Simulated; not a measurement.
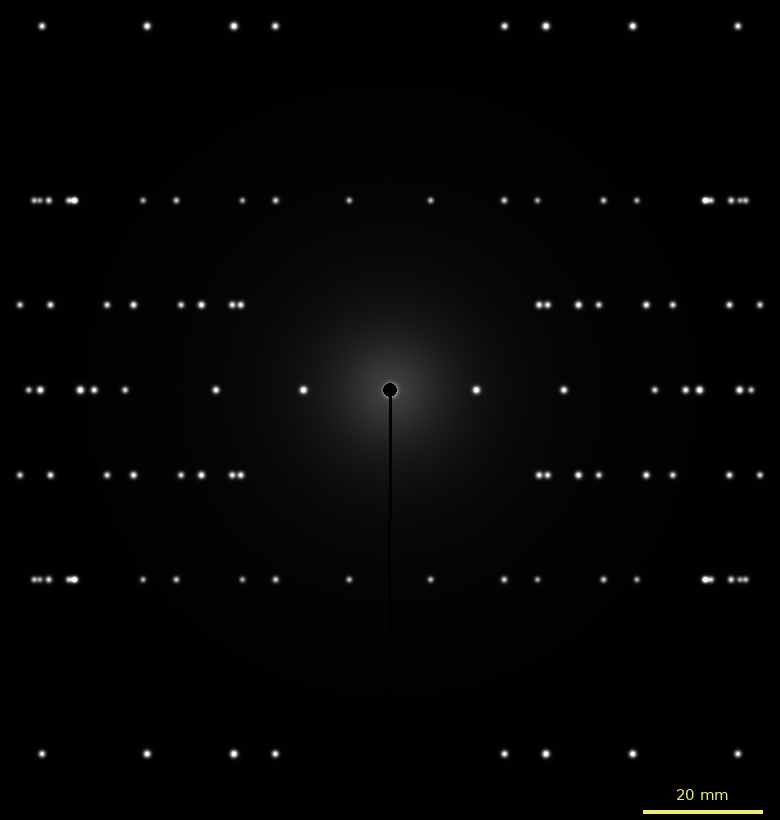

Simulated X-ray rotation photograph: Cu Kα radiation (λ = 1.5418 Å), cylindrical film of radius 57.3 mm unrolled, rotation axis vertical and normal to the beam, kinematic intensities without Lorentz or polarisation factors, the film spanning ±63° about the beam; spots down to d = 1.36 Å.

Q: Measure the layer lines and find the identity period along the axis.

A: The first layer line lies 14.4 mm from the equator, so tan ν = 0.251, sin ν = 0.244 and the period is λ/sin ν = 6.32 Å. Further lines follow at 32.0, 61.5 mm.

The crystal is LiPaO₂, space group R-3m (No. 166), a = 3.650 Å, c = 18.219 Å (hexagonal axes). Structure: coordinates from a relaxation at fixed volume with the program, DFT LDA, scalar-relativistic, plane waves, PAW; the starting structure was generated, so it need not be a known form of this composition.

Q: About which axis was it rotated?

A: About [210] (or an equivalent direction), whose length in the conventional cell is 6.323 Å. The period alone comes close to that of [211] as well.

Timing: the LDA fixed-volume relaxation behind this (4 atoms in its input) took 58 s of wall time on 4 threads of Arm Neoverse N1, with a peak memory of 0.63 GiB. The host was shared with other jobs. The program was a development build.
